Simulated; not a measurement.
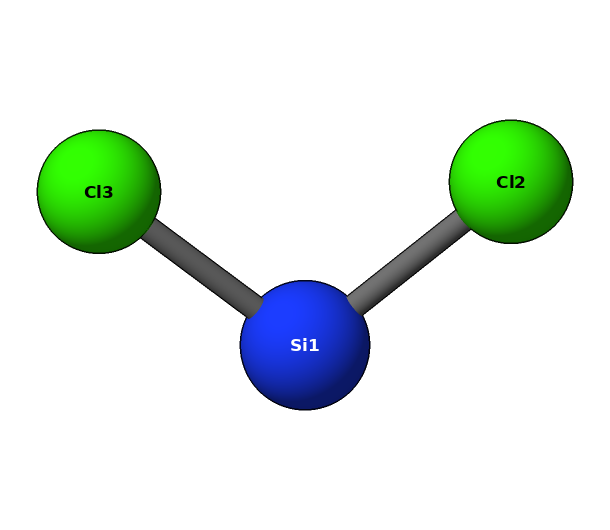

The questions are on Mulliken charges. The geometry was computed by an optimisation with PBE0-D4/def2-TZVP. Level of theory: RKS PBE0-D4/def2-TZVP.

Give the Mulliken charges atom by atom.

| atom | value (e) |
| --- | --- |
| Si1 | 0.41 |
| Cl2 | −0.21 |
| Cl3 | −0.21 |

Mulliken values depend strongly on the basis set and can even reverse the polarity of a bond.

The PBE0-D4/def2-TZVP relaxation behind this (3 atoms in its input) took 4.4 s on 4 threads of Arm Neoverse V1. The host was shared, so the time is rough. The program was a development build.
